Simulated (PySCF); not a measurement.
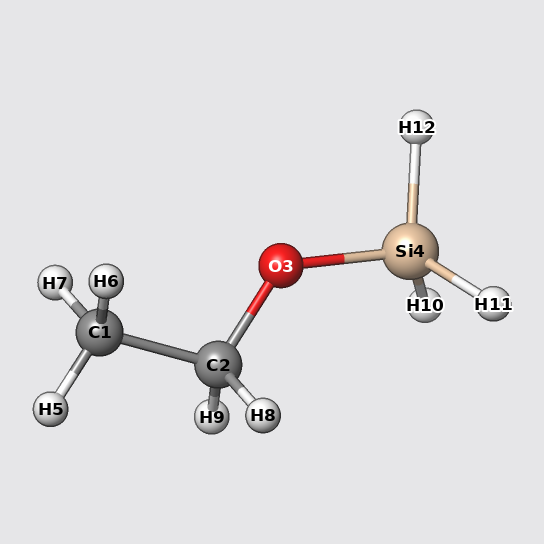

The computed structure is the end point of a GFN2-xTB optimisation. No frequency run is at hand to confirm it as a minimum. Method: B3LYP/pcJ-1 indirect spin-spin coupling, non-relativistic, gas phase (PySCF 2.14.0). Isotopes: 13C, 1H, 17O, 29Si.

Give the spin–spin coupling constants of these pairs, with the number of bonds between them: O3/Si4, Si4/H10, Si4/H12, Si4/H11, C1/Si4, Si4/H9.

```tsv
pair	bonds apart	J (Hz)
O3, Si4	1	−26.6
Si4, H10	1	−213.1
Si4, H12	1	−247.1
Si4, H11	1	−213.0
C1, Si4	3	−6.3
Si4, H9	3	−1.3
```

The geometry is semi-empirical. Around Si such bond lengths and angles can be off by a tenth of an ångström or more and by several degrees, and values that hang on the shape move with them.

Cost: the B3LYP/pcJ-1 indirect spin-spin coupling run behind this (12 atoms in its input) took 47 s of wall time on one thread (processor not recorded).
